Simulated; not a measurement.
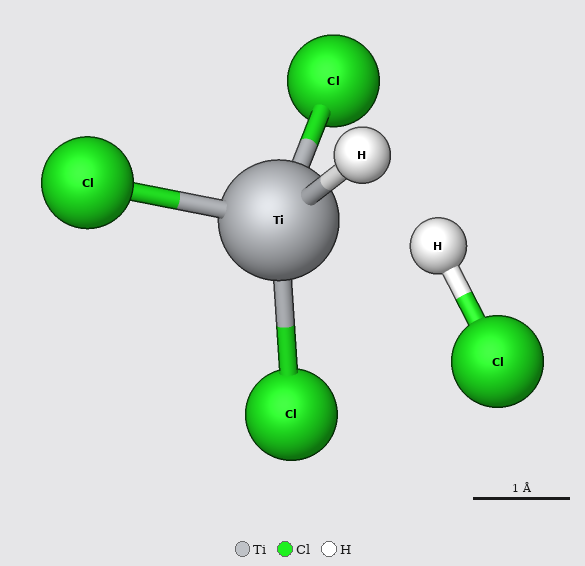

**Figure 1.** The structure as given in the input (ball-and-stick view, seen at a tilt). Sticks mark near contacts. Bond lengths as drawn: Cl–H 1.36 Å, Cl–Ti 2.16 to 2.19 Å and H–Ti 1.73 Å.

**Molecular dynamics, with input and output: TiH2Cl4 (part 1 of 3)**

System: TiH2Cl4.
Method: RKS PBE/def2-SVP.

It belongs to a series of runs on one base structure; here: dynamics from the highest image of the converged band.

**Input file**
```yaml
crystal:
  periodic: [false, false, false]
  atoms:
    - { symbol: Ti, position_ang: [-0.381675, -7.0e-06, -0.345336] }
    - { symbol: Cl, position_ang: [-0.17298, 7.1e-05, 2.974392] }
    - { symbol: Cl, position_ang: [1.769951, -2.9e-05, 0.037363] }
    - { symbol: Cl, position_ang: [-0.95738, 1.778805, -1.426072] }
    - { symbol: Cl, position_ang: [-0.95738, -1.778781, -1.426136] }
    - { symbol: H, position_ang: [-1.671364, -5.7e-05, 0.801512] }
    - { symbol: H, position_ang: [-1.120371, -1.0e-06, 1.998977] }
basis:
  gaussian: { orbitals: def2-SVP }
hamiltonian:
  xc: pbe
md:
  timestep: 0.5
  n_steps: 200
  ensemble: nve
  temperature: 300.0
  initial_velocities: maxwell_boltzmann
  seed: 3975
```

Run on 2 threads of Intel Xeon @ 2.90GHz (Ice Lake), 32 GiB of memory available, shared host.

Launch command:
```bash
dft run input.yaml --threads 2 --pin off --max-ram 3072MiB --backend cpu --events-out ev --progress --plain --runs-dir out
```

**The program's output**
```
Engine: dft, x86_64-unknown-linux-gnu
Functional definition: PBE
  parameter kappa = 0.804
  parameter beta = 0.06672455060314922
  exchange = pbe_x(kappa = kappa, mu = beta*pi^2/3)
  correlation = pbe_c(beta = beta)
1276 factors; their error is unknown
mean field evaluation 1: about -73197.3995 eV, gradient 1.9e1 eV
mean field evaluation 2: about -73193.7445 eV, gradient 3.9e1 eV
mean field evaluation 4: about -73197.9005 eV, gradient 1.5e1 eV
mean field evaluation 8: about -73198.4444 eV, gradient 1.9e-1 eV
mean field evaluation 16: about -73198.3830 eV, gradient 6.9e-4 eV
mean field -73198.38298150 eV, -2689.9909589240 hartree, gradient 4.3e-5 eV, S^2 0.000000; 0 other end points of the search recorded, 0 dependent functions left out
the calculation of the forces begins
reference -73198.38308161 eV, -2689.9909626031 hartree; 46, 46 occupied and 67, 67 virtual orbitals, 1276 factors
md step     0: t =     0.00 fs  T =   300.0 K  F+E_penalty+E_count = -73198.38298150 eV  E_kin = 0.193890 eV  conserved = -73198.18909150 eV  (30 SCF iters)
these checks for a lower state are left out or cut short: starts, cluster_reference, orbital_swaps, neighbouring_geometries, increment
1276 factors; their error is unknown
mean field -73198.38236616 eV, -2689.9909363107 hartree, gradient 1.9e-5 eV, S^2 0.000000; 0 other end points of the search recorded, 0 dependent functions left out
the calculation of the forces begins
reference -73198.38246622 eV, -2689.9909399880 hartree; 46, 46 occupied and 67, 67 virtual orbitals, 1276 factors
md step     1: t =     0.50 fs  T =   299.1 K  F+E_penalty+E_count = -73198.38236616 eV  E_kin = 0.193281 eV  conserved = -73198.18908500 eV  (31 SCF iters)
[... from here on the SCF iterations and repeated set-up lines of each step are left out, up to the last step ...]
md step     2: t =     1.00 fs  T =   296.2 K  F+E_penalty+E_count = -73198.38048118 eV  E_kin = 0.191407 eV  conserved = -73198.18907401 eV  (31 SCF iters)
md step     3: t =     1.50 fs  T =   291.6 K  F+E_penalty+E_count = -73198.37749775 eV  E_kin = 0.188439 eV  conserved = -73198.18905864 eV  (31 SCF iters)
md step     4: t =     2.00 fs  T =   285.6 K  F+E_penalty+E_count = -73198.37364909 eV  E_kin = 0.184608 eV  conserved = -73198.18904121 eV  (31 SCF iters)
md step     5: t =     2.50 fs  T =   278.8 K  F+E_penalty+E_count = -73198.36919968 eV  E_kin = 0.180176 eV  conserved = -73198.18902392 eV  (31 SCF iters)
md step     6: t =     3.00 fs  T =   271.4 K  F+E_penalty+E_count = -73198.36441640 eV  E_kin = 0.175408 eV  conserved = -73198.18900820 eV  (31 SCF iters)
md step     7: t =     3.50 fs  T =   263.9 K  F+E_penalty+E_count = -73198.35954463 eV  E_kin = 0.170549 eV  conserved = -73198.18899516 eV  (31 SCF iters)
md step     8: t =     4.00 fs  T =   256.5 K  F+E_penalty+E_count = -73198.35479063 eV  E_kin = 0.165805 eV  conserved = -73198.18898551 eV  (31 SCF iters)
md step     9: t =     4.50 fs  T =   249.6 K  F+E_penalty+E_count = -73198.35031165 eV  E_kin = 0.161333 eV  conserved = -73198.18897891 eV  (31 SCF iters)
md step    10: t =     5.00 fs  T =   243.3 K  F+E_penalty+E_count = -73198.34621590 eV  E_kin = 0.157241 eV  conserved = -73198.18897516 eV  (31 SCF iters)
md step    11: t =     5.50 fs  T =   237.7 K  F+E_penalty+E_count = -73198.34256724 eV  E_kin = 0.153594 eV  conserved = -73198.18897367 eV  (31 SCF iters)
md step    12: t =     6.00 fs  T =   232.7 K  F+E_penalty+E_count = -73198.33939452 eV  E_kin = 0.150421 eV  conserved = -73198.18897367 eV  (31 SCF iters)
md step    13: t =     6.50 fs  T =   228.6 K  F+E_penalty+E_count = -73198.33670219 eV  E_kin = 0.147728 eV  conserved = -73198.18897462 eV  (31 SCF iters)
md step    14: t =     7.00 fs  T =   225.1 K  F+E_penalty+E_count = -73198.33447904 eV  E_kin = 0.145503 eV  conserved = -73198.18897614 eV  (31 SCF iters)
md step    15: t =     7.50 fs  T =   222.4 K  F+E_penalty+E_count = -73198.33270411 eV  E_kin = 0.143726 eV  conserved = -73198.18897812 eV  (31 SCF iters)
md step    16: t =     8.00 fs  T =   220.3 K  F+E_penalty+E_count = -73198.33134847 eV  E_kin = 0.142368 eV  conserved = -73198.18898070 eV  (31 SCF iters)
md step    17: t =     8.50 fs  T =   218.8 K  F+E_penalty+E_count = -73198.33037320 eV  E_kin = 0.141389 eV  conserved = -73198.18898422 eV  (32 SCF iters)
md step    18: t =     9.00 fs  T =   217.8 K  F+E_penalty+E_count = -73198.32972429 eV  E_kin = 0.140735 eV  conserved = -73198.18898912 eV  (32 SCF iters)
md step    19: t =     9.50 fs  T =   217.1 K  F+E_penalty+E_count = -73198.32932595 eV  E_kin = 0.140330 eV  conserved = -73198.18899572 eV  (31 SCF iters)
md step    20: t =    10.00 fs  T =   216.7 K  F+E_penalty+E_count = -73198.32907402 eV  E_kin = 0.140070 eV  conserved = -73198.18900366 eV  (32 SCF iters)
md step    21: t =    10.50 fs  T =   216.3 K  F+E_penalty+E_count = -73198.32883546 eV  E_kin = 0.139821 eV  conserved = -73198.18901440 eV  (32 SCF iters)
md step    22: t =    11.00 fs  T =   215.7 K  F+E_penalty+E_count = -73198.32844488 eV  E_kin = 0.139419 eV  conserved = -73198.18902569 eV  (32 SCF iters)
md step    23: t =    11.50 fs  T =   214.6 K  F+E_penalty+E_count = -73198.32772068 eV  E_kin = 0.138683 eV  conserved = -73198.18903811 eV  (32 SCF iters)
md step    24: t =    12.00 fs  T =   212.6 K  F+E_penalty+E_count = -73198.32647777 eV  E_kin = 0.137429 eV  conserved = -73198.18904897 eV  (32 SCF iters)
md step    25: t =    12.50 fs  T =   209.7 K  F+E_penalty+E_count = -73198.32455867 eV  E_kin = 0.135503 eV  conserved = -73198.18905599 eV  (32 SCF iters)
md step    26: t =    13.00 fs  T =   205.5 K  F+E_penalty+E_count = -73198.32186784 eV  E_kin = 0.132811 eV  conserved = -73198.18905705 eV  (32 SCF iters)
md step    27: t =    13.50 fs  T =   200.2 K  F+E_penalty+E_count = -73198.31840734 eV  E_kin = 0.129357 eV  conserved = -73198.18905026 eV  (32 SCF iters)
md step    28: t =    14.00 fs  T =   193.8 K  F+E_penalty+E_count = -73198.31430553 eV  E_kin = 0.125271 eV  conserved = -73198.18903430 eV  (33 SCF iters)
md step    29: t =    14.50 fs  T =   186.9 K  F+E_penalty+E_count = -73198.30982969 eV  E_kin = 0.120819 eV  conserved = -73198.18901048 eV  (33 SCF iters)
md step    30: t =    15.00 fs  T =   180.1 K  F+E_penalty+E_count = -73198.30536794 eV  E_kin = 0.116386 eV  conserved = -73198.18898181 eV  (33 SCF iters)
md step    31: t =    15.50 fs  T =   174.0 K  F+E_penalty+E_count = -73198.30138024 eV  E_kin = 0.112427 eV  conserved = -73198.18895324 eV  (33 SCF iters)
md step    32: t =    16.00 fs  T =   169.3 K  F+E_penalty+E_count = -73198.29832027 eV  E_kin = 0.109390 eV  conserved = -73198.18893070 eV  (33 SCF iters)
md step    33: t =    16.50 fs  T =   166.5 K  F+E_penalty+E_count = -73198.29654404 eV  E_kin = 0.107625 eV  conserved = -73198.18891941 eV  (25 SCF iters)
md step    34: t =    17.00 fs  T =   166.0 K  F+E_penalty+E_count = -73198.29622904 eV  E_kin = 0.107307 eV  conserved = -73198.18892240 eV  (25 SCF iters)
md step    35: t =    17.50 fs  T =   167.7 K  F+E_penalty+E_count = -73198.29732793 eV  E_kin = 0.108389 eV  conserved = -73198.18893942 eV  (25 SCF iters)
md step    36: t =    18.00 fs  T =   171.1 K  F+E_penalty+E_count = -73198.29957256 eV  E_kin = 0.110606 eV  conserved = -73198.18896694 eV  (33 SCF iters)
md step    37: t =    18.50 fs  T =   175.7 K  F+E_penalty+E_count = -73198.30252822 eV  E_kin = 0.113529 eV  conserved = -73198.18899928 eV  (33 SCF iters)
md step    38: t =    19.00 fs  T =   180.5 K  F+E_penalty+E_count = -73198.30568208 eV  E_kin = 0.116652 eV  conserved = -73198.18903003 eV  (33 SCF iters)
md step    39: t =    19.50 fs  T =   184.9 K  F+E_penalty+E_count = -73198.30854136 eV  E_kin = 0.119487 eV  conserved = -73198.18905400 eV  (31 SCF iters)
md step    40: t =    20.00 fs  T =   188.2 K  F+E_penalty+E_count = -73198.31071536 eV  E_kin = 0.121647 eV  conserved = -73198.18906808 eV  (33 SCF iters)
md step    41: t =    20.50 fs  T =   190.2 K  F+E_penalty+E_count = -73198.31196563 eV  E_kin = 0.122894 eV  conserved = -73198.18907155 eV  (33 SCF iters)
md step    42: t =    21.00 fs  T =   190.6 K  F+E_penalty+E_count = -73198.31221920 eV  E_kin = 0.123154 eV  conserved = -73198.18906556 eV  (33 SCF iters)
md step    43: t =    21.50 fs  T =   189.5 K  F+E_penalty+E_count = -73198.31155095 eV  E_kin = 0.122498 eV  conserved = -73198.18905297 eV  (33 SCF iters)
md step    44: t =    22.00 fs  T =   187.4 K  F+E_penalty+E_count = -73198.31014407 eV  E_kin = 0.121107 eV  conserved = -73198.18903666 eV  (33 SCF iters)
md step    45: t =    22.50 fs  T =   184.5 K  F+E_penalty+E_count = -73198.30824436 eV  E_kin = 0.119224 eV  conserved = -73198.18902028 eV  (33 SCF iters)
md step    46: t =    23.00 fs  T =   181.2 K  F+E_penalty+E_count = -73198.30611202 eV  E_kin = 0.117107 eV  conserved = -73198.18900462 eV  (33 SCF iters)
md step    47: t =    23.50 fs  T =   177.9 K  F+E_penalty+E_count = -73198.30399029 eV  E_kin = 0.114997 eV  conserved = -73198.18899280 eV  (33 SCF iters)
md step    48: t =    24.00 fs  T =   175.0 K  F+E_penalty+E_count = -73198.30207419 eV  E_kin = 0.113090 eV  conserved = -73198.18898402 eV  (33 SCF iters)
md step    49: t =    24.50 fs  T =   172.6 K  F+E_penalty+E_count = -73198.30050335 eV  E_kin = 0.111524 eV  conserved = -73198.18897893 eV  (33 SCF iters)
md step    50: t =    25.00 fs  T =   170.8 K  F+E_penalty+E_count = -73198.29935794 eV  E_kin = 0.110381 eV  conserved = -73198.18897720 eV  (33 SCF iters)
md step    51: t =    25.50 fs  T =   169.7 K  F+E_penalty+E_count = -73198.29866656 eV  E_kin = 0.109689 eV  conserved = -73198.18897773 eV  (32 SCF iters)
md step    52: t =    26.00 fs  T =   169.3 K  F+E_penalty+E_count = -73198.29842108 eV  E_kin = 0.109442 eV  conserved = -73198.18897949 eV  (33 SCF iters)
md step    53: t =    26.50 fs  T =   169.6 K  F+E_penalty+E_count = -73198.29859372 eV  E_kin = 0.109612 eV  conserved = -73198.18898136 eV  (33 SCF iters)
md step    54: t =    27.00 fs  T =   170.5 K  F+E_penalty+E_count = -73198.29915450 eV  E_kin = 0.110172 eV  conserved = -73198.18898245 eV  (33 SCF iters)
md step    55: t =    27.50 fs  T =   171.9 K  F+E_penalty+E_count = -73198.30008487 eV  E_kin = 0.111103 eV  conserved = -73198.18898233 eV  (33 SCF iters)
md step    56: t =    28.00 fs  T =   173.9 K  F+E_penalty+E_count = -73198.30138456 eV  E_kin = 0.112403 eV  conserved = -73198.18898132 eV  (32 SCF iters)
md step    57: t =    28.50 fs  T =   176.5 K  F+E_penalty+E_count = -73198.30306834 eV  E_kin = 0.114088 eV  conserved = -73198.18897987 eV  (33 SCF iters)
md step    58: t =    29.00 fs  T =   179.8 K  F+E_penalty+E_count = -73198.30515461 eV  E_kin = 0.116175 eV  conserved = -73198.18897943 eV  (30 SCF iters)
md step    59: t =    29.50 fs  T =   183.6 K  F+E_penalty+E_count = -73198.30764482 eV  E_kin = 0.118663 eV  conserved = -73198.18898176 eV  (32 SCF iters)
md step    60: t =    30.00 fs  T =   188.0 K  F+E_penalty+E_count = -73198.31049934 eV  E_kin = 0.121512 eV  conserved = -73198.18898782 eV  (33 SCF iters)
md step    61: t =    30.50 fs  T =   192.8 K  F+E_penalty+E_count = -73198.31361865 eV  E_kin = 0.124620 eV  conserved = -73198.18899849 eV  (32 SCF iters)
md step    62: t =    31.00 fs  T =   197.8 K  F+E_penalty+E_count = -73198.31683261 eV  E_kin = 0.127819 eV  conserved = -73198.18901350 eV  (32 SCF iters)
md step    63: t =    31.50 fs  T =   202.5 K  F+E_penalty+E_count = -73198.31990570 eV  E_kin = 0.130875 eV  conserved = -73198.18903113 eV  (33 SCF iters)
md step    64: t =    32.00 fs  T =   206.6 K  F+E_penalty+E_count = -73198.32255931 eV  E_kin = 0.133510 eV  conserved = -73198.18904900 eV  (33 SCF iters)
md step    65: t =    32.50 fs  T =   209.6 K  F+E_penalty+E_count = -73198.32450885 eV  E_kin = 0.135443 eV  conserved = -73198.18906549 eV  (33 SCF iters)
md step    66: t =    33.00 fs  T =   211.1 K  F+E_penalty+E_count = -73198.32550276 eV  E_kin = 0.136426 eV  conserved = -73198.18907636 eV  (33 SCF iters)
md step    67: t =    33.50 fs  T =   210.9 K  F+E_penalty+E_count = -73198.32537054 eV  E_kin = 0.136289 eV  conserved = -73198.18908108 eV  (33 SCF iters)
md step    68: t =    34.00 fs  T =   208.8 K  F+E_penalty+E_count = -73198.32405017 eV  E_kin = 0.134972 eV  conserved = -73198.18907781 eV  (33 SCF iters)
md step    69: t =    34.50 fs  T =   205.1 K  F+E_penalty+E_count = -73198.32160786 eV  E_kin = 0.132541 eV  conserved = -73198.18906642 eV  (33 SCF iters)
md step    70: t =    35.00 fs  T =   199.9 K  F+E_penalty+E_count = -73198.31823605 eV  E_kin = 0.129188 eV  conserved = -73198.18904836 eV  (33 SCF iters)
md step    71: t =    35.50 fs  T =   193.7 K  F+E_penalty+E_count = -73198.31423158 eV  E_kin = 0.125206 eV  conserved = -73198.18902598 eV  (33 SCF iters)
md step    72: t =    36.00 fs  T =   187.2 K  F+E_penalty+E_count = -73198.30995818 eV  E_kin = 0.120956 eV  conserved = -73198.18900234 eV  (33 SCF iters)
md step    73: t =    36.50 fs  T =   180.7 K  F+E_penalty+E_count = -73198.30579765 eV  E_kin = 0.116817 eV  conserved = -73198.18898080 eV  (33 SCF iters)
md step    74: t =    37.00 fs  T =   175.0 K  F+E_penalty+E_count = -73198.30209704 eV  E_kin = 0.113133 eV  conserved = -73198.18896442 eV  (33 SCF iters)
md step    75: t =    37.50 fs  T =   170.5 K  F+E_penalty+E_count = -73198.29912017 eV  E_kin = 0.110165 eV  conserved = -73198.18895561 eV  (33 SCF iters)
md step    76: t =    38.00 fs  T =   167.2 K  F+E_penalty+E_count = -73198.29701058 eV  E_kin = 0.108055 eV  conserved = -73198.18895560 eV  (33 SCF iters)
md step    77: t =    38.50 fs  T =   165.3 K  F+E_penalty+E_count = -73198.29577263 eV  E_kin = 0.106808 eV  conserved = -73198.18896438 eV  (30 SCF iters)
md step    78: t =    39.00 fs  T =   164.5 K  F+E_penalty+E_count = -73198.29527272 eV  E_kin = 0.106293 eV  conserved = -73198.18898014 eV  (33 SCF iters)
md step    79: t =    39.50 fs  T =   164.4 K  F+E_penalty+E_count = -73198.29526267 eV  E_kin = 0.106262 eV  conserved = -73198.18900065 eV  (33 SCF iters)
md step    80: t =    40.00 fs  T =   164.6 K  F+E_penalty+E_count = -73198.29541716 eV  E_kin = 0.106395 eV  conserved = -73198.18902237 eV  (33 SCF iters)
md step    81: t =    40.50 fs  T =   164.5 K  F+E_penalty+E_count = -73198.29538416 eV  E_kin = 0.106341 eV  conserved = -73198.18904294 eV  (33 SCF iters)
md step    82: t =    41.00 fs  T =   163.7 K  F+E_penalty+E_count = -73198.29483253 eV  E_kin = 0.105773 eV  conserved = -73198.18905917 eV  (34 SCF iters)
md step    83: t =    41.50 fs  T =   161.6 K  F+E_penalty+E_count = -73198.29349764 eV  E_kin = 0.104429 eV  conserved = -73198.18906909 eV  (33 SCF iters)
md step    84: t =    42.00 fs  T =   158.0 K  F+E_penalty+E_count = -73198.29121294 eV  E_kin = 0.102141 eV  conserved = -73198.18907171 eV  (33 SCF iters)
md step    85: t =    42.50 fs  T =   153.0 K  F+E_penalty+E_count = -73198.28792636 eV  E_kin = 0.098859 eV  conserved = -73198.18906708 eV  (33 SCF iters)
md step    86: t =    43.00 fs  T =   146.4 K  F+E_penalty+E_count = -73198.28370083 eV  E_kin = 0.094645 eV  conserved = -73198.18905625 eV  (33 SCF iters)
md step    87: t =    43.50 fs  T =   138.7 K  F+E_penalty+E_count = -73198.27870063 eV  E_kin = 0.089659 eV  conserved = -73198.18904136 eV  (33 SCF iters)
md step    88: t =    44.00 fs  T =   130.2 K  F+E_penalty+E_count = -73198.27316484 eV  E_kin = 0.084142 eV  conserved = -73198.18902293 eV  (33 SCF iters)
md step    89: t =    44.50 fs  T =   121.3 K  F+E_penalty+E_count = -73198.26738208 eV  E_kin = 0.078378 eV  conserved = -73198.18900451 eV  (32 SCF iters)
```

The PBE/def2-SVP dynamics run behind this (7 atoms in its input) took 6.5 min on 2 threads of Intel Xeon Platinum 8375C (Ice Lake). The machine was shared with other jobs. The program was a development build.
